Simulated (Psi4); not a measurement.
# C2H3F3 (1,1,1-trifluoroethane): CCSD(T)/cc-pVDZ

What is the energy change on altering one bond length of C2H3F3 (1,1,1-trifluoroethane) at CCSD(T)/cc-pVDZ? The job is set up through an ASE script.

Program for the calculation: Psi4 1.11.

## (1) The system as given

C2H3F3 has 8 atoms, charge 0, and is taken as a singlet. SMILES: `CC(F)(F)F`. Geometry: relaxed at PBE0-D4/def2-TZVP.

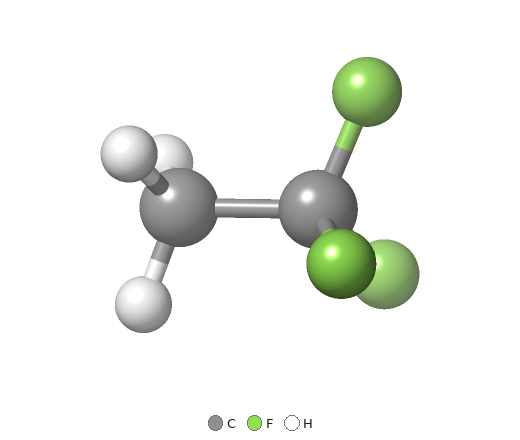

Viewed from a chosen angle; carbon grey, fluorine green, hydrogen white.

## (2) A single-point energy at CCSD(T)/cc-pVDZ

File c2h3f3.xyz:

```xyz
8
C2H3F3
C     -0.615400    -0.141500     0.471500
C      0.557600     0.109900    -0.423700
F      1.692800    -0.382000     0.093900
F      0.395200    -0.458200    -1.627700
F      0.754200     1.420300    -0.629900
H     -0.441600     0.335800     1.434900
H     -0.738000    -1.214600     0.611200
H     -1.512600     0.273100     0.014000
```

File c2h3f3_ase.py:

```python
import numpy as np
from ase.calculators.psi4 import Psi4
from ase.io import read

mol = read('c2h3f3.xyz')
calc = Psi4(atoms=mol, method='ccsd(t)', basis='cc-pVDZ', memory='1600MB', num_threads=1, charge=0, multiplicity=1, label='c2h3f3')
calc.psi4.set_options({'puream': True, 'e_convergence': 1e-09, 'd_convergence': 1e-08, 'scf_type': 'pk', 'num_frozen_docc': 5})
mol.calc = calc

print(f'energy: {mol.get_potential_energy():.6f} eV')
```

Launch:

```console
$ python c2h3f3_ase.py
```

c2h3f3.dat:

```text
[...]
  Running in c1 symmetry.
[...]
  Nuclear repulsion =  202.116392987853487
[...]
  Multiplicity = 1
[...]
  Nalpha       = 21
  Nbeta        = 21
[...]
    Number of basis functions: 85
[...]
   @RHF iter   1:  -375.70960984827411   -5.27620e-01   6.35009e-03 DIIS/ADIIS
[...]
   @RHF iter  11:  -375.84022088319415   -1.13687e-12   2.34471e-09 DIIS
[...]
    Orbital Energies [Eh]
    ---------------------
    Doubly Occupied:
       1A    -26.332494     2A    -26.332463     3A    -26.332431
       4A    -11.500337     5A    -11.263502     6A     -1.726777
       7A     -1.628906     8A     -1.628852     9A     -1.070638
      10A     -0.920968    11A     -0.816763    12A     -0.816752
      13A     -0.774740    14A     -0.702066    15A     -0.702053
      16A     -0.653155    17A     -0.653131    18A     -0.635261
      19A     -0.586447    20A     -0.586427    21A     -0.561767
[...]
  @RHF Final Energy:  -375.84022088319415
   => Energetics <=
    Nuclear Repulsion Energy =            202.1163929878534873
    One-Electron Energy =                -923.4613661591524760
    Two-Electron Energy =                 345.5047522881048394
    Total Energy =                       -375.8402208831941493
[...]
 Multipole Moments:
 ------------------------------------------------------------------------------------
     Multipole            Electronic (a.u.)      Nuclear  (a.u.)        Total (a.u.)
 ------------------------------------------------------------------------------------
 L = 1.  Multiply by 2.5417464519 to convert [e a0] to [Debye]
 Dipole X            :          4.4170168           -5.1944266           -0.7774097
 Dipole Y            :          0.9466276           -1.1129572           -0.1663297
 Dipole Z            :         -3.3708809            3.9643357            0.5934549
 Magnitude           :                                                    0.9920787
[...]
      * MP2 total energy                      = -376.670988686677788
[...]
      * CCSD total energy                     = -376.697974491987395
[...]
      * CCSD(T) total energy                  = -376.716037494298746
```

On the terminal:

```text
energy: -10250.965518 eV
```

Wall time 41 s (1 thread of AMD EPYC 9R45 (Zen 5), shared host); peak memory 0.51 GiB.

## (3) The distorted shape

File c2h3f3.xyz:

```xyz
8
C2H3F3
C     -1.201938    -0.267208     0.919129
C      0.557600     0.109900    -0.423700
F      1.692800    -0.382000     0.093900
F      0.395200    -0.458200    -1.627700
F      0.754200     1.420300    -0.629900
H     -1.028138     0.210092     1.882529
H     -1.324538    -1.340308     1.058829
H     -2.099138     0.147392     0.461629
```

File run_ase.py:

```python
import numpy as np
from ase.calculators.psi4 import Psi4
from ase.io import read

atoms = read('c2h3f3.xyz')
calc = Psi4(atoms=atoms, method='ccsd(t)', basis='cc-pVDZ', memory='1600MB', num_threads=1, charge=0, multiplicity=1, label='c2h3f3')
calc.psi4.set_options({'puream': True, 'e_convergence': 1e-09, 'd_convergence': 1e-08, 'scf_type': 'pk', 'num_frozen_docc': 5})
atoms.calc = calc

print(f'energy: {atoms.get_potential_energy():.6f} eV')
```

Launch:

```console
$ python run_ase.py
```

c2h3f3.dat:

```text
[...]
  Running in c1 symmetry.
[...]
  Nuclear repulsion =  185.865489076026563
[...]
  Multiplicity = 1
[...]
  Nalpha       = 21
  Nbeta        = 21
[...]
    Number of basis functions: 85
[...]
   @RHF iter   1:  -375.50577763718627   -1.02735e+00   7.41516e-03 ADIIS/DIIS
[...]
   @RHF iter  11:  -375.71583521139297   -1.09139e-11   6.42398e-09 DIIS
[...]
    Orbital Energies [Eh]
    ---------------------
    Doubly Occupied:
       1A    -26.336046     2A    -26.336014     3A    -26.335981
       4A    -11.521243     5A    -11.316617     6A     -1.722603
       7A     -1.626791     8A     -1.626737     9A     -0.970425
      10A     -0.938153    11A     -0.808410    12A     -0.808400
      13A     -0.775293    14A     -0.693430    15A     -0.693412
      16A     -0.649869    17A     -0.649846    18A     -0.635267
      19A     -0.596812    20A     -0.596791    21A     -0.422606
[...]
  @RHF Final Energy:  -375.71583521139297
   => Energetics <=
    Nuclear Repulsion Energy =            185.8654890760265630
    One-Electron Energy =                -891.0411578065063622
    Two-Electron Energy =                 329.4598335190868852
    Total Energy =                       -375.7158352113929709
[...]
 Multipole Moments:
 ------------------------------------------------------------------------------------
     Multipole            Electronic (a.u.)      Nuclear  (a.u.)        Total (a.u.)
 ------------------------------------------------------------------------------------
 L = 1.  Multiply by 2.5417464519 to convert [e a0] to [Debye]
 Dipole X            :          5.8989100           -6.8458626           -0.9469525
 Dipole Y            :          1.2642296           -1.4668963           -0.2026668
 Dipole Z            :         -4.5018193            5.2246644            0.7228451
 Magnitude           :                                                    1.2084279
[...]
      * MP2 total energy                      = -376.562465395592426
[...]
      * CCSD total energy                     = -376.593060505474796
[...]
      * CCSD(T) total energy                  = -376.616297853131869
```

On the terminal:

```text
energy: -10248.251464 eV
```

It took 46 s on 1 thread of AMD EPYC 9R45 (Zen 5), shared host; peak memory 0.52 GiB.

## (4) What came out

At CCSD(T)/cc-pVDZ, 5 core orbitals frozen:

| quantity | value |
| --- | --- |
| first shape: total energy | -376.71604 Eh |
| first shape: HOMO energy (Hartree–Fock orbitals) | -15.29 eV |
| first shape: LUMO energy (Hartree–Fock orbitals) | 5.07 eV |
| first shape: HOMO–LUMO gap (Hartree–Fock orbitals) | 20.36 eV |
| first shape: correlation energy (5 core orbitals frozen) | -875.8 mEh |
| first shape: (T) correction | -18.06 mEh |
| first shape: T1 diagnostic | 0.011 |
| distorted shape: total energy | -376.61630 Eh |
| distorted shape: HOMO energy (Hartree–Fock orbitals) | -11.50 eV |
| distorted shape: LUMO energy (Hartree–Fock orbitals) | 2.78 eV |
| distorted shape: HOMO–LUMO gap (Hartree–Fock orbitals) | 14.28 eV |
| distorted shape: correlation energy (5 core orbitals frozen) | -900.5 mEh |
| distorted shape: (T) correction | -23.24 mEh |
| distorted shape: T1 diagnostic | 0.015 |
| energy change with the C1–C2 bond stretched from 1.497 to 2.245 Å | 2.714 eV |

In words: With the C1–C2 bond stretched from 1.497 to 2.245 Å the energy rises by 2.71 eV (63 kcal/mol). The first shape isn't relaxed at this level, so the change isn't measured from a minimum. The triples (first shape) make up 2.1 % of the correlation energy. The triples (distorted shape) make up 2.6 % of the correlation energy.
